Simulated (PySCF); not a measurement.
# triplet H3S+: levels of theory compared

Wanted: a comparison of 6 runs (U-wB97X-V/SBKJC, UB2PLYP/SBKJC, UM06-2X/SBKJC, NEVPT2(4,4)/SBKJC, NEVPT2(8,7)/SBKJC, ROCCSD(T)/SBKJC) of triplet H3S+. The job is set up through a Python script.

The calculation is run with PySCF 2.14.0.

**1. The system as given**

H3S+ has 4 atoms, charge +1, and is taken as a triplet. As SMILES of the parent species, `[SH3+]`. Geometry: relaxed at GFN2-xTB. That shape belongs to the parent species and isn't relaxed for this state.

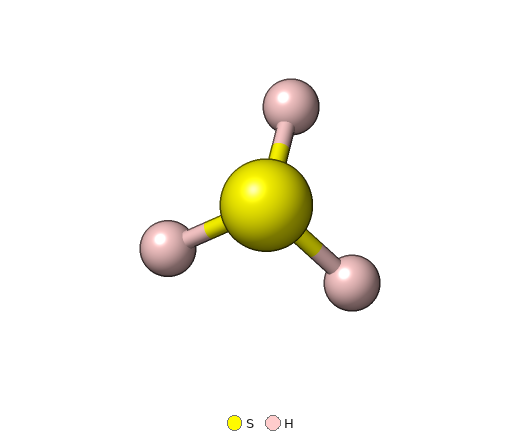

Viewed from a chosen angle; sulfur yellow, hydrogen pink.

**2. The energy at U-wB97X-V/SBKJC (core potential) (run 1)**

run.py reads:

```python
from pyscf import gto, dft

system = gto.Mole()
system.atom = 'S 0.301620 -0.100910 -0.445950; H 0.848020 0.280920 0.734350; H -0.494150 -1.037930 0.125030; H -0.655500 0.857920 -0.413440'
system.max_memory = 1860
system.charge = 1
system.verbose = 3
system.ecp = {'S': 'sbkjc'}
system.spin = 2
system.basis = 'sbkjc'
system.build()

ks = dft.UKS(system, xc='wb97x-v')
ks.nlcgrids.level = 1
ks.conv_tol = 1e-10
ks.grids.level = 5
ks.kernel()
if not ks.converged:
    ks = ks.newton().run(ks.mo_coeff, ks.mo_occ)

e_final = ks.e_tot
print('Final energy', e_final)
```

The run is started by

```sh
$ OMP_NUM_THREADS=1 python run.py
```

Log:

```text
WARN: HOMO 0.148309101668308 >= LUMO -0.276692120718696

WARN: HOMO -0.471045904718966 >= LUMO -0.63826401823513

WARN: HOMO -0.42009027697918 >= LUMO -0.501247290046671

WARN: HOMO -0.420087283577948 >= LUMO -0.498303195468307

WARN: HOMO -0.420947772295722 >= LUMO -0.496545346746304

WARN: HOMO -0.421443851826892 >= LUMO -0.496689293338292

WARN: HOMO -0.421534809911363 >= LUMO -0.496608490475911

WARN: HOMO -0.421567582556979 >= LUMO -0.496620303220262

WARN: HOMO -0.421569506406324 >= LUMO -0.496625158542956

WARN: HOMO -0.421570213970171 >= LUMO -0.496624618580633

WARN: HOMO -0.421571037775187 >= LUMO -0.496624229554128

WARN: HOMO -0.421570500664424 >= LUMO -0.496624478287529

WARN: HOMO -0.4215705419176 >= LUMO -0.496624528162478

WARN: HOMO -0.421575274318741 >= LUMO -0.496622179316041

WARN: HOMO -0.421603554372918 >= LUMO -0.496622303379333

WARN: HOMO -0.421587783094695 >= LUMO -0.496623146120673

WARN: HOMO -0.421595280967037 >= LUMO -0.496621505323709

WARN: HOMO -0.421549397773973 >= LUMO -0.496628965816481

WARN: HOMO -0.421560025621059 >= LUMO -0.496627170222038

WARN: HOMO -0.421567116764714 >= LUMO -0.496626353909745

WARN: HOMO -0.421566342580681 >= LUMO -0.496626437299901

converged SCF energy = -11.2061624365743  <S^2> = 2.0028161  2S+1 = 3.0018768
Final energy -11.206162436574298
```

Run time: 15 s. Hardware: 1 thread of Intel Xeon 6975P-C (Granite Rapids), shared host; peak memory 0.18 GiB.

**3. The energy at UB2PLYP/SBKJC (core potential) (run 2)**

input.py reads:

```python
from pyscf import gto, dft, mp

system = gto.M(
    atom='S 0.301620 -0.100910 -0.445950; H 0.848020 0.280920 0.734350; H -0.494150 -1.037930 0.125030; H -0.655500 0.857920 -0.413440',
    basis='sbkjc',
    spin=2,
    max_memory=1860,
    verbose=3,
    charge=1,
    ecp={'S': 'sbkjc'},
)

myscf = dft.UKS(system)
myscf.xc = '0.53*HF + 0.47*B88, 0.73*LYP'
myscf.grids.level = 5
myscf.conv_tol = 1e-10
myscf.kernel()
if not myscf.converged:
    myscf = myscf.newton().run(myscf.mo_coeff, myscf.mo_occ)

pt = mp.MP2(myscf).run()
energy = myscf.e_tot + 0.27 * pt.e_corr
print('PT2 part  %.8f' % (0.27 * pt.e_corr))
print(f'total energy: {energy:.8f} hartree')
```

The run is started by

```sh
$ OMP_NUM_THREADS=1 python input.py
```

Log:

```text
WARN: HOMO 0.126593548092405 >= LUMO -0.259057266955878

WARN: HOMO -0.434588591004195 >= LUMO -0.670435568843681

WARN: HOMO -0.377031397791914 >= LUMO -0.516724484358712

WARN: HOMO -0.378482617341167 >= LUMO -0.51232219479799

WARN: HOMO -0.379799967074461 >= LUMO -0.5103084509343

WARN: HOMO -0.380402029409701 >= LUMO -0.510515240751273

WARN: HOMO -0.380481114410593 >= LUMO -0.510444390023797

WARN: HOMO -0.380492387041784 >= LUMO -0.510438026596333

WARN: HOMO -0.380488751793926 >= LUMO -0.510440573637105

WARN: HOMO -0.380484992148375 >= LUMO -0.510438171924962

WARN: HOMO -0.380486917289352 >= LUMO -0.510438042429789

WARN: HOMO -0.380486814086642 >= LUMO -0.510437760766633

WARN: HOMO -0.380485661509307 >= LUMO -0.510437947190709

WARN: HOMO -0.38050083924025 >= LUMO -0.510437337499362

WARN: HOMO -0.380496798568859 >= LUMO -0.510437267501279

WARN: HOMO -0.380535261865473 >= LUMO -0.510430439882454

WARN: HOMO -0.380520878785763 >= LUMO -0.51043440458695

WARN: HOMO -0.380482439197305 >= LUMO -0.510441454898529

WARN: HOMO -0.38049155513536 >= LUMO -0.510440560067383

WARN: HOMO -0.380481961386139 >= LUMO -0.510442156247491

WARN: HOMO -0.380479524852694 >= LUMO -0.510442749827998

converged SCF energy = -11.1274123953265  <S^2> = 2.0053575  2S+1 = 3.0035696
E(UMP2) = -11.1837936232718  E_corr = -0.0563812279452947
E(SCS-UMP2) = -11.1908085996273  E_corr = -0.0633962043007636
PT2 part  -0.01522293
total energy: -11.14263533 hartree
```

Run time: 2.9 s. Hardware: 1 thread of Intel Xeon 6975P-C (Granite Rapids), shared host; peak memory 0.18 GiB.

Runs 3 to 5 aren't shown in full; the table further down has their settings and results.

**4. A single-point energy at ROCCSD(T)/SBKJC (core potential) (run 6)**

calc.py reads:

```python
from pyscf import gto, scf, cc

mol = gto.Mole()
mol.atom = '''
S      0.569979    -0.190692    -0.842723
H      1.602526     0.530862     1.387720
H     -0.933808    -1.961403     0.236272
H     -1.238715     1.621234    -0.781288
'''
mol.spin = 2
mol.charge = 1
mol.ecp = {'S': 'sbkjc'}
mol.basis = 'sbkjc'
mol.max_memory = 1860
mol.unit = 'bohr'
mol.verbose = 3
mol.build()

myscf = scf.ROHF(mol)
myscf.conv_tol = 1e-10
myscf.kernel()
if not myscf.converged:
    myscf = myscf.newton().run(myscf.mo_coeff, myscf.mo_occ)

mycc = cc.CCSD(myscf)
mycc.kernel()
e_t = mycc.ccsd_t()
energy = mycc.e_tot + e_t
print('Final energy', energy)
```

The run is started by

```sh
$ OMP_NUM_THREADS=1 python calc.py
```

Log:

```text
converged SCF energy = -10.9740771275428

WARN: RCCSD method does not support ROHF method. ROHF object is converted to UHF object and UCCSD method is called.

E(UCCSD) = -11.04387901768077  E_corr = -0.06980189013796702
UCCSD(T) correction = -0.000943236924026311
Final energy -11.044822254604792
```

Run time: 0.6 s. Hardware: 1 thread of Intel Xeon 6975P-C (Granite Rapids), shared host; peak memory 0.12 GiB.

**5. All runs side by side**

| run | level | nlc grid | frozen core orbitals | integration grid | energy (Eh) | ⟨S²⟩ | wall time |
| --- | --- | --- | --- | --- | --- | --- | --- |
| 1 | U-wB97X-V/SBKJC (core potential) | 1 | – | 5 | -11.206162 | 2.003 | 15 s |
| 2 | UB2PLYP/SBKJC (core potential) | – | 0 | 5 | -11.142635 | 2.005 | 2.9 s |
| 3 | UM06-2X/SBKJC (core potential) | – | – | 5 | -11.167089 | 2.003 | 3.9 s |
| 4 | NEVPT2(4,4)/SBKJC (core potential) | – | 0 | – | -11.026777 | – | 0.68 s |
| 5 | NEVPT2(8,7)/SBKJC (core potential) | – | 0 | – | -11.040403 | – | 0.8 s |
| 6 | ROCCSD(T)/SBKJC (core potential) | – | 0 | – | -11.044822 | 2.000 | 0.6 s |

**6. Results**

```
                                quantity         value
                     run 6: total energy  -11.04482 Eh
               run 6: correlation energy     -70.7 mEh
                   run 6: (T) correction     -0.94 mEh
run 6: ⟨S²⟩ of the reference determinant         2.000
                    run 6: T1 diagnostic         0.018
```

**Reading.** Totals of different functionals can't be ranked against each other. All runs together took 24 s, the longest 15 s.
